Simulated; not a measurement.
# Band-structure calculation, with input and output: CuH₃

System: CuH₃ (4 atoms in the cell).
Method: DFT PBE, scalar-relativistic, plane waves, PAW, no spin polarisation.

The structure was made by a generator, so it may or may not be a known phase.

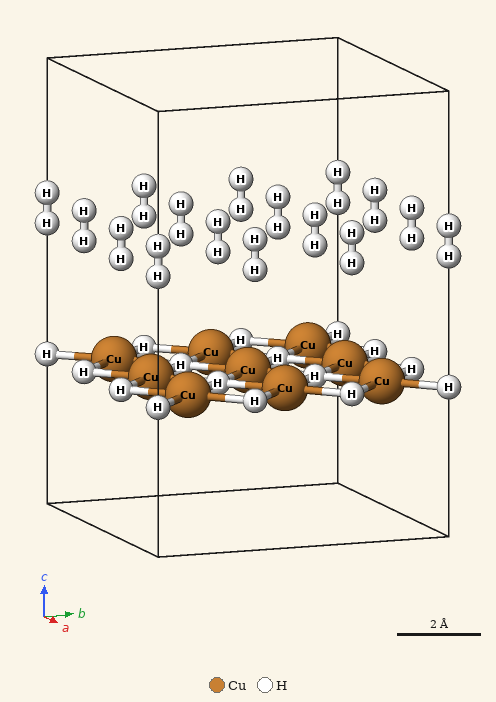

Figure 1. The structure (ball-and-stick view of the 3 × 3 repeat of the cell, with the vacuum cut short, seen slightly off an axis).

### Input file
```yaml
crystal:
  lattice:
    - [2.5107104594, 0.0, 0.0]
    - [0.0, 2.5107104594, 0.0]
    - [0.0, 0.0, 31.393522282]
  atoms:
    - { symbol: Cu, position: [0.5, 0.5, 0.213277587] }
    - { symbol: H, position: [0.0, 0.0, 0.2129248895] }
    - { symbol: H, position: [0.0, 0.0, 0.3394303463] }
    - { symbol: H, position: [0.0, 0.0, 0.3156696168] }
  periodic: [true, true, false]
basis:
  ecutwfc: 420
kpoints:
  mp_grid: { grid: [18, 18, 1] }
  band_path:
    path: [[0.0, 0.0, 0.0], [0.0, 0.5, 0.0], [0.5, 0.5, 0.0], [0.0, 0.0, 0.0]]
    npoints: 14
hamiltonian:
  xc: pbe
scf:
  occupations: { method: gaussian, width: 0.1 }
  n_extra_bands: 10
output:
  forces: true
  stress: true
  eigenvalues: true
  populations: true
  dos: { projected: true, de: 0.02, nscf_kmesh: { grid: [22, 22, 1] } }
  bader: true
  write_density: true
  write_potential: true
  elf: true
  volumetric_format: npy
```

Run on 1 thread of Arm Neoverse V1, 24 GiB of memory available, shared host.

Run as:
```bash
dft run input.yaml --threads 1 --pin off --max-ram 2048MiB --backend cpu --events-out ev --progress --plain --runs-dir out
```

### Log
```
scf.n_extra_bands = 10 over 11 filled bands (N_el = 22.0): the run solves 21 bands
Engine: dft, aarch64-unknown-linux-gnu
Pseudopotentials: kind: paw
Pseudopotential: Cu, paw, valence charge 19, recommended cutoff 420 eV (normal), Cu.paw
Pseudopotential: H, paw, valence charge 1, recommended cutoff 420 eV (normal), H.paw
Functional definition: PBE
  parameter kappa = 0.804
  parameter beta = 0.06672455060314922
  exchange = pbe_x(kappa = kappa, mu = beta*pi^2/3)
  correlation = pbe_c(beta = beta)
Crystal: 4 atoms, lattice volume = 197.894 Å³
Basis set: ecut = 420 eV, 3841 PW (Γ), exchange–correlation on 36×36×432 points (8 copies of the dense FFT grid, shifted against one another)
Bands: 21, of which v1, the nominal top of the filled ones, is band 11 counted from 1 (10 counted from 0)
Symmetry: 8 space group operations
Space group: P4mm (ITA 99), of the structure as read, at distance tolerance 5.8e-5 Å
k-points: 55 of 324
Non-local potential: Cu, projectors of the file, l = 0: 3, l = 1: 2, l = 2: 3, l = 3: 1
Non-local potential: H, projectors of the file, l = 0: 2, l = 1: 1
PAW form: soft (Blöchl's): semilocal exchange-correlation on the pseudo side does not see the compensation charge
PAW one-centre angular grid: Cu, 590 points (default); XC on 64 Gauss nodes
PAW one-centre angular grid: H, 110 points (default); XC on 64 Gauss nodes
Initial density: superposition of atomic densities (neutral atoms: chi_scale 0, normalization atom), corrected by the library's trained network
Initial wavefunctions: pseudopotential atomic-orbital guess
Functional: x = pbe(κ = 0.804, μ = 0.2195149727645171), c = pbe(β = 0.06672455060314922)
SCF iter   1: F=—  HF=-6672.047319 eV  |F-HF|=—  |Δ(HF+E_count)|=         —  Δρ=2.20e-3  dr2=4.56e-2  ethr=1.77e-3  ⟨swp⟩=7.5  Hψ=7661  notcnv=0  defer=83
preconditioner: auto → LDOS  [insulator: Δε(μ)=0.260 eV  Ē_g=11.524 eV  σ=0.100 eV  W_gap=0.93  n_scr=18 (ndim 8)  ℏωp=9.9 eV  f_vac=0.771  D(μ)=0.11/eV (n_scr^D=2)  ε∞_Penn≈1.7  β→1.0]
SCF iter   2: F=—  HF=-6672.044777 eV  |F-HF|=—  |Δ(HF+E_count)|=   2.54e-3  Δρ=4.01e-3  dr2=4.40e-2  ethr=2.07e-4  ⟨swp⟩=3.1  Hψ=2567  notcnv=0  defer=204
SCF iter   3: F=—  HF=-6672.038257 eV  |F-HF|=—  |Δ(HF+E_count)|=   6.52e-3  Δρ=3.92e-3  dr2=1.85e-2  ethr=2.00e-4  ⟨swp⟩=2.7  Hψ=2438  notcnv=0  defer=215
SCF iter   4: F=—  HF=-6672.034294 eV  |F-HF|=—  |Δ(HF+E_count)|=   3.96e-3  Δρ=3.05e-4  dr2=8.35e-4  ethr=8.41e-5  ⟨swp⟩=2.3  Hψ=1578  notcnv=0  defer=215
SCF iter   5: F=—  HF=-6672.034177 eV  |F-HF|=—  |Δ(HF+E_count)|=   1.17e-4  Δρ=1.35e-4  dr2=4.46e-5  ethr=3.80e-6  ⟨swp⟩=2.7  Hψ=1443  notcnv=0  defer=215
SCF iter   6: F=—  HF=-6672.034175 eV  |F-HF|=—  |Δ(HF+E_count)|=   1.67e-6  Δρ=2.16e-5  dr2=1.20e-6  ethr=2.03e-7  ⟨swp⟩=2.4  Hψ=1856  notcnv=0  defer=198
SCF iter   7: F=-6672.034177 eV  HF=-6672.034177 eV  |F-HF|=1.65e-7  |Δ(HF+E_count)|=   1.59e-6  Δρ=6.99e-6  dr2=9.33e-8  ethr=4.55e-10  ⟨swp⟩=21.6  Hψ=12339  notcnv=0
SCF 1 converged in 7 iterations: F = -6672.034177 eV  dr2 = 9.33e-8
  greatest PAW one-centre occupation: 1.000 electrons in one spin orbital (limit 2), on the Cu atom at site 0 (counted from 0), in its partial waves of l = 0
```

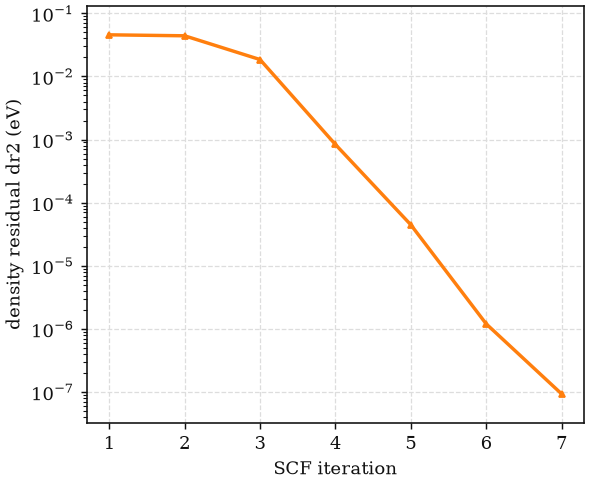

Figure 2. Convergence of the self-consistent field: density residual dr2 against the SCF iteration. The residual falls at every step.

```
NSCF: frozen V_eff on 43 k-points
NSCF: frozen V_eff on 78 k-points
WARN: The output density's exchange-correlation potential varies sharply where the density is thin. Do not read a vacuum level from v_tot or v_xc, or from such a field of the output density. On a cell that repeats whose density bears no net charge and no dipole along the vacuum's axis use v_es (v_loc + v_h of the components); under efield.dipole_correction with no amplitude use v_es + v_field, which holds any external_charges[].barrier, or the levels of the report's work_function block, which leave it out; under a non-zero efield.amplitude the vacuum is tilted and has no level; on a cell that repeats and bears such a dipole with no correction it is tilted too, and efield.dipole_correction with no amplitude gives each side of its ramp a level where efield: is served; in a cell that repeats whose density bears a net charge (total_charge, or a fill off its count) it is curved and has none; of a slab under crystal.periodic whose density bears no net charge use v_es, which has a level on each side, short of where the two are joined; of another it falls or rises all the way out and has none; of a slab beside external_charges read slab_vacuum_level instead, which it has where they leave it neutral. The grid or the basis barely resolves most such structure, and the values can differ between equally converged runs; as a rule a tighter scf.convergence.dr2_threshold does not remove it. Where the density itself ripples (under the LDA too) a higher basis.ecutwfc lessens it. The files hold the spikes' plane waves up to the density's cutoff. Files: v_tot_of_output_density and the like, and their columns of v_z.tsv (output.write_potential); v_xc_of_output_density and the like, and their columns of v_comp_z.tsv (output.write_potential_components). Measured: with its Gaussian average of σ = 0.25 Å subtracted twice, the exchange-correlation potential is over 0.1 eV at 3 of the grid points where the equally averaged density (valence and model cores) is under 1e-3 e/Å³, and 0.191 eV at the most among them, at an averaged density of 8.2e-9 e/Å³. The input density's (outcome.potential() and, of a run that writes arrays, v_tot and v_xc) is over 0.1 eV, so measured, at 317 points of its own thin density, 0.162 eV at the most. See output.write_potential in the manual, Limitations
SCF converged after 7 iterations
Free energy (F): -6672.034177 eV
Harris-Foulkes:  -6672.034177 eV  (|F-HF|=1.65e-7)
Internal energy: -6672.033910 eV  (E = F + TS)
E sigma→0 (E₀):  -6672.034043 eV
Entropy (-TS):   -0.000267 eV (-0.067 meV/atom)
Fermi energy:    -3.757033 eV
--- Per-component energies (eV) ---
  E_band       = -797.031836
  E_kinetic    = 340.064771
  E_local      = -52224.873154  (includes V_loc(G=0)·N_el)
  E_nonlocal   = 399.382558
  E_hartree    = 25649.104746
  E_xc         = -114.933264
  E_vxc        = -148.132785  (∫ρ·V_xc dr)
  E_paw        = -1668.705661  (= ΣΔE_a)
  E_vpaw       = -461.652498  (= ΣTr[D̂ρ^β])
  E_aug_tail   = -0.003428  (compensation charges beyond the density's cutoff)
  E_ewald      = 20947.929522
  E_smearing   = -0.000267  (= −TS)
  E_closure    = -0.000000  (closes the sum)
  Σ components = -6672.034177   (vs F -6672.034177, Δ=0.00e0)
--- Forces (eV/Å), atoms counted from 1 ---
  atom   1  Cu    -0.00000000     0.00000000     0.00082540
  atom   2  H      0.00000000     0.00000000    -0.00125399
  atom   3  H      0.00000000     0.00000000    -0.00060650
  atom   4  H      0.00000000     0.00000000     0.00091801
  max |Σ_I F_I| component: 1.17e-4 eV/Å
--- 2D stress c σ (N/m, compression-positive) ---
       -0.006084       0.000000       0.000000
        0.000000      -0.006084       0.000000
        0.000000       0.000000       0.000000
  P = ½ c Tr σ = -0.0061 N/m
--- Band table (eV; the first three rows and the last of 55) ---
  k-point 0: bands = ["-117.2057", "-74.6438", "-74.6438", "-74.4113", "-14.2206", "-11.5406", "-8.6538", "-7.3677", "-6.7517", "-6.7517", "-6.6936", "-4.4634", "-1.3086 (-1.3086°)", "-0.3701 (-0.3760°)", "0.2826", "0.5529", "1.1635", "1.6805", "2.3465", "2.9506", "3.7581"]
  k-point 1: bands = ["-117.2056", "-74.6460", "-74.6436", "-74.4111", "-14.1467", "-11.4955", "-8.6322", "-7.3538", "-6.8169", "-6.7489", "-6.7178", "-4.3447", "-1.2432 (-1.2432°)", "-0.2982 (-0.3040°)", "0.3527", "0.6256", "1.2303", "1.7528", "2.4091", "3.0237", "3.8124"]
  k-point 2: bands = ["-117.2050", "-74.6523", "-74.6431", "-74.4106", "-13.9270", "-11.3630", "-8.5711", "-7.3138", "-6.9815", "-6.7868", "-6.7407", "-4.0174", "-1.0488 (-1.0488°)", "-0.0844 (-0.0898°)", "0.5612", "0.8430", "1.4274", "1.9681", "2.5898", "3.2424", "3.9533"]
  k-point 54: bands = ["-117.1935", "-74.7084", "-74.7084", "-74.3991", "-11.4043", "-8.1834", "-7.5827", "-7.5827", "-6.7570", "-6.1512", "-1.1084", "-0.3390", "-0.3390", "4.2026", "6.0076", "6.3442", "6.3442", "6.7012", "8.2982", "9.2479", "9.2479"]
  ° read free of the cell's end (the report's vacuum.weakly_bound_levels)
--- Löwdin populations: 4 sites ---
  site symbol       q [e]
     0     Cu     18.4335
     1      H      1.3539
     2      H      0.9735
     3      H      0.9994
  spilling = 0.010896 (of n_electrons = 22.000000)
--- Bader charges: 4 sites ---
  site symbol  charge [e]  shift [e]
     0     Cu      0.3062     0.0008
     1      H     -0.2932     0.0008
     2      H     -0.0008     0.0000
     3      H     -0.0122     0.0000
  estimated error of the sums over rays = 5.3e-4 e
```

### File bader_charges.tsv
```
# site	symbol	x_ang	y_ang	z_ang	partial_charge_e	electrons	volume_ang3	relative_density_drop	shared_charge_e	partial_wave_shift_e
# quadrature_error_electrons = 5.3e-4
0	Cu	1.2554	1.2554	6.6955	0.30621	28.69379	19.98	-	0.30621	0.00078
1	H	0.0000	0.0000	6.6845	-0.29320	1.29320	6.10	-	-0.29320	0.00078
2	H	0.0000	0.0000	10.6559	-0.00078	1.00078	8.71	-	-0.00078	0.00000
3	H	0.0000	0.0000	9.9100	-0.01220	1.01220	9.59	-	-0.01220	0.00000
```

### File populations.tsv
```
# site	symbol	l	j	q
# orbitals = lowdin
# n_electrons = 22.000000
# spilling = 0.010896
0	Cu	0_3S	-	1.996485
0	Cu	0_4S	-	0.640140
0	Cu	1_3P	-	5.999309
0	Cu	2_3D	-	9.797582
1	H	0_1S	-	1.353930
2	H	0_1S	-	0.973456
3	H	0_1S	-	0.999379
```

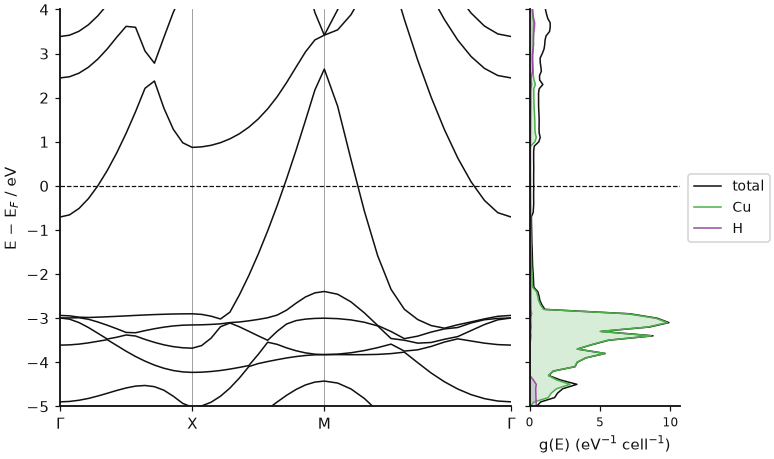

Figure 3. Band structure along Γ–X–M–Γ and density of states (projected on Löwdin-orthogonalised atomic shells), with energies from the Fermi level. Bands cross the Fermi level: a metal at this level of theory.

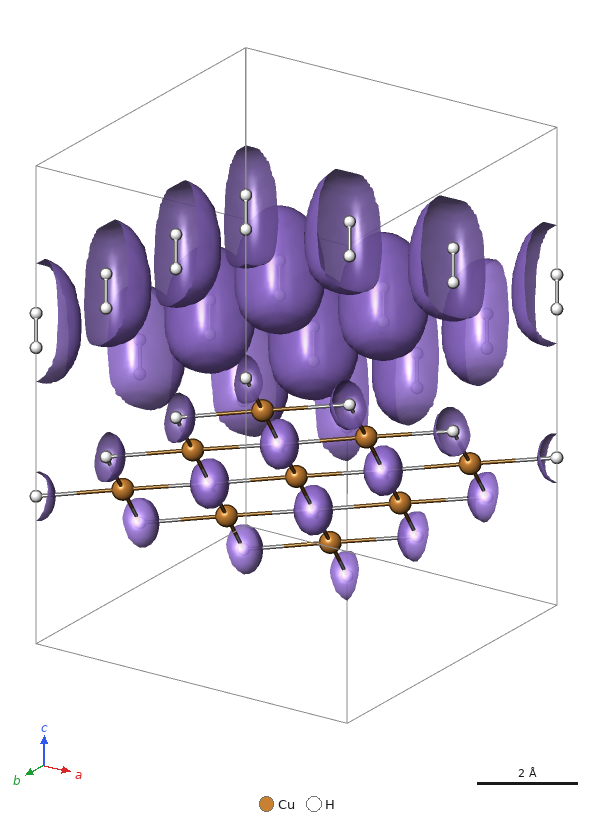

Figure 4. Isosurface of the ELF at 0.9 (purple), seen at an oblique angle. Only the valence region is drawn (cores and ρ < 0.01 e/Å³ removed). Sticks mark near contacts. Counts are for one cell; the picture repeats the cell along the surface. Along the contacts the grid gives the following. Cu–H (1.78 Å): the ELF climbs to about 1 towards the hydrogen, as it does in any bond to H. The plotted fields are those of the smooth pseudo-waves, so they aren't physical inside the PAW spheres.

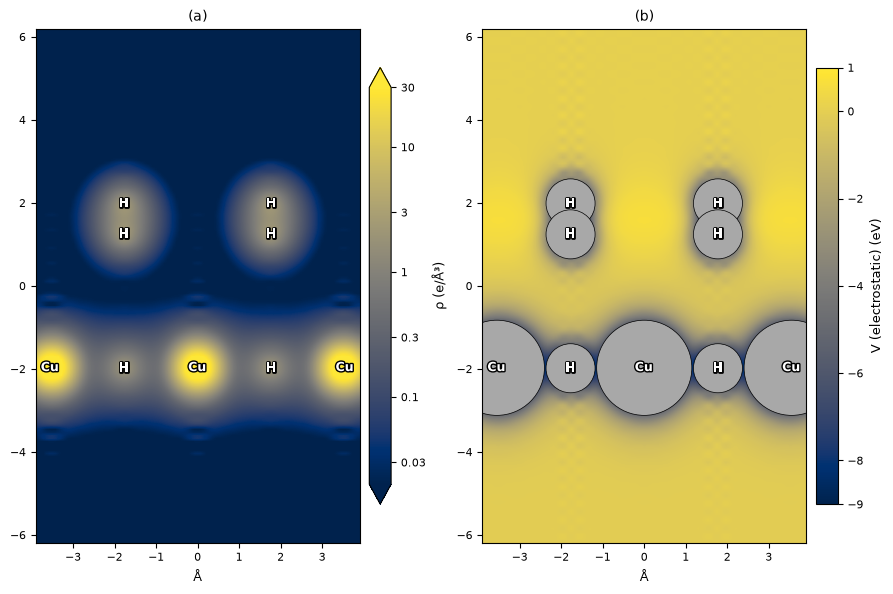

Figure 5. (a) valence pseudo-density; (b) electrostatic potential energy of an electron on the (110) plane of the calculation cell, a cut from vacuum to vacuum. Grey discs, where drawn, cover atomic cores. The section cuts through Cu and H sites. H–H (0.75 Å): ρ at the midpoint is about 1.8 e/Å³. Cu–H (1.78 Å): the density is about 0.67 e/Å³ at the midpoint, with its minimum of 0.46 e/Å³ about 1.1 Å from Cu. The density dies away to nearly zero in the vacuum.

### Summary

- outcome: converged
- electrons treated: 22
- free energy: −6672.0342 eV
- Fermi energy: −3.757 eV
- gap on the k-point mesh: none (metallic)
- largest force (length of the vector): 0.001 eV/Å
- wall time: 1.7 min
- peak memory: 0.51 GiB

### Remarks

The program warns: the exchange-correlation potential is rough where the density is thin.
